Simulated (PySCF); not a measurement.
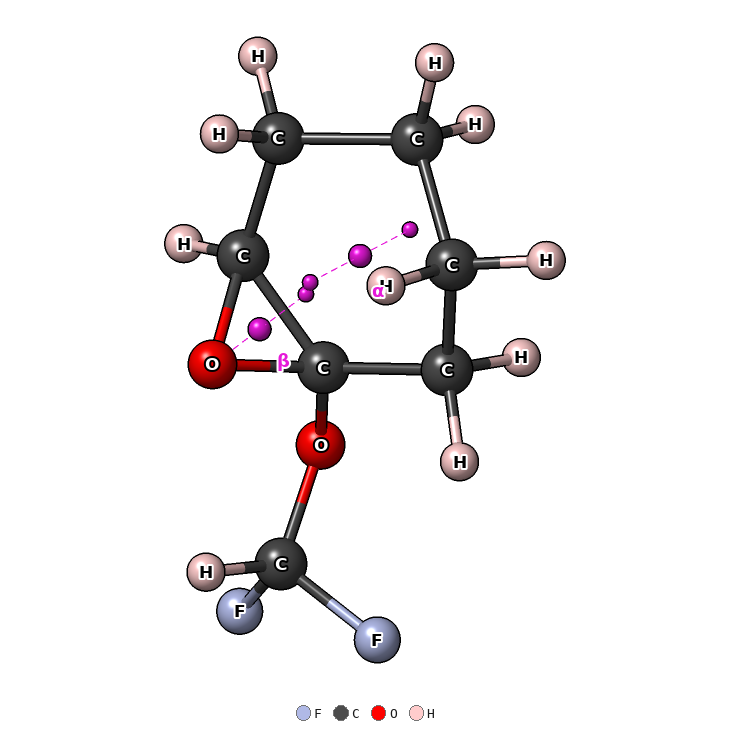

The small points mark where nucleus-independent chemical shifts (NICS) were computed: at the centre of each lettered ring and 1 Å above and below it. The geometry was computed by an optimisation with GFN2-xTB. No frequency run is at hand to confirm it as a minimum. Method: GIAO PBE0/pcSseg-1 NMR shielding, non-relativistic, gas phase (PySCF 2.14.0).

Give NICS(0), NICS(1) and the out-of-plane component NICS(1)zz for each ring (means of the two sides).

```
ring  members  NICS(0)  NICS(1)  NICS(1)zz
   α       C6     −4.6     −3.1        3.0
   β      C2O    −44.9     −6.3      −20.5
```

Values in ppm.

> What do the values say about the ring currents?

Ring α: weak, as in a non-aromatic ring. NICS is one index among several.

Timing: the PBE0/pcSseg-1 NMR shielding run behind this (21 atoms in its input) took 68 s (wall time) on one thread of Intel Xeon Platinum 8259CL, with a peak memory of 1.1 GiB. The host was shared with other jobs, which can slow a run.
